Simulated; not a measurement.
[B2H4]− (SMILES B[BH2-]): methods side by side

The species is [B2H4]− (6 atoms), meant as a doublet with charge -1. SMILES: `B[BH2-]`. Geometry: relaxed at GFN2-xTB.

```jsonl
{"atom": "B", "x (Å)": "-0.1716", "y (Å)": "-0.7714", "z (Å)": "-0.0253"}
{"atom": "B", "x (Å)": "0.1693", "y (Å)": "0.7737", "z (Å)": "0.0273"}
{"atom": "H", "x (Å)": "-0.5804", "y (Å)": "-1.4388", "z (Å)": "0.9210"}
{"atom": "H", "x (Å)": "-0.0699", "y (Å)": "-1.4854", "z (Å)": "-1.0207"}
{"atom": "H", "x (Å)": "0.5757", "y (Å)": "1.4355", "z (Å)": "-0.9254"}
{"atom": "H", "x (Å)": "0.0769", "y (Å)": "1.4865", "z (Å)": "1.0230"}
```

Each level gives the energy change with the B1–H3 bond stretched from 1.228 to 3.070 Å (eV). The values are calculated.

```json
{"level": "USVWN5/STO-3G", "kind": "LDA", "program": "unnamed code", "value (eV)": "6.03", "less FCI/STO-3G": "+0.42", "CPU time (all runs)": "2.5 s"}
{"level": "U-revPBE/STO-3G", "kind": "GGA", "program": "unnamed code", "value (eV)": "5.47", "less FCI/STO-3G": "-0.14", "CPU time (all runs)": "4.2 s"}
{"level": "U-r2SCAN/STO-3G", "kind": "meta-GGA", "program": "unnamed code", "value (eV)": "5.61", "less FCI/STO-3G": "0.00", "CPU time (all runs)": "10 s"}
{"level": "U-r2SCAN0/STO-3G", "kind": "hybrid meta-GGA", "program": "unnamed code", "value (eV)": "5.81", "less FCI/STO-3G": "+0.20", "CPU time (all runs)": "9.8 s"}
{"level": "U-wB97M-V/STO-3G", "kind": "range-separated hybrid", "program": "unnamed code", "value (eV)": "6.22", "less FCI/STO-3G": "+0.61", "CPU time (all runs)": "87 s"}
{"level": "UCAM-B3LYP/STO-3G", "kind": "range-separated hybrid", "program": "unnamed code", "value (eV)": "6.05", "less FCI/STO-3G": "+0.44", "CPU time (all runs)": "5.6 s"}
{"level": "UB2PLYP/STO-3G", "kind": "double hybrid", "program": "unnamed code", "value (eV)": "5.92", "less FCI/STO-3G": "+0.31", "CPU time (all runs)": "5.5 s"}
{"level": "UMP2/STO-3G", "kind": "perturbation theory", "program": "unnamed code", "value (eV)": "5.59", "less FCI/STO-3G": "-0.02", "CPU time (all runs)": "0.18 s"}
{"level": "UCCSDT/STO-3G", "kind": "coupled cluster or CI", "program": "unnamed code", "value (eV)": "5.61", "less FCI/STO-3G": "0.00", "CPU time (all runs)": "1.3 s"}
{"level": "FCI/STO-3G", "kind": "exact in the basis", "program": "unnamed code", "value (eV)": "5.61", "less FCI/STO-3G": "0.00", "CPU time (all runs)": "12 s"}
```

FCI/STO-3G is exact within its basis and frozen core, so for wave-function methods in that basis the difference is their error; functionals converge differently with the basis, so for them it is only a difference. Sets without diffuse functions describe the anion poorly. The first shape isn't each level's own minimum. The values span 5.47 to 6.22 eV. Spin contamination of the reference (⟨S²⟩ at least 0.1 too high) touches USVWN5/STO-3G, U-revPBE/STO-3G, U-r2SCAN/STO-3G, U-r2SCAN0/STO-3G, U-wB97M-V/STO-3G, UCAM-B3LYP/STO-3G, UB2PLYP/STO-3G, UMP2/STO-3G, UCCSDT/STO-3G. All rows use very small basis sets, so even the best lies far from the true value. CPU times are rough (shared hosts): they show what a rung costs within a factor of a few.

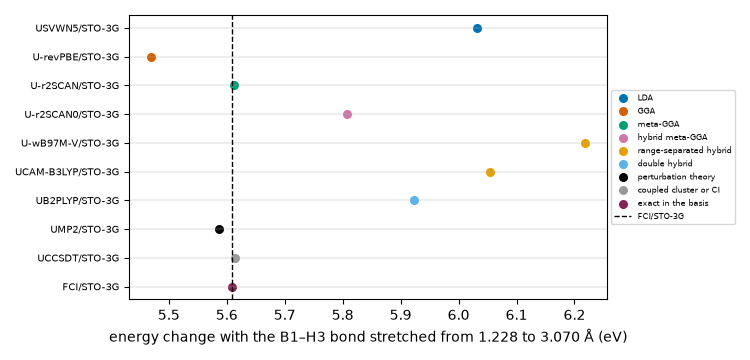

The values of the table, level by level.

Hardware used for the timed runs behind this: one thread of Arm Neoverse V2. The machines were shared, and the program was a development build.
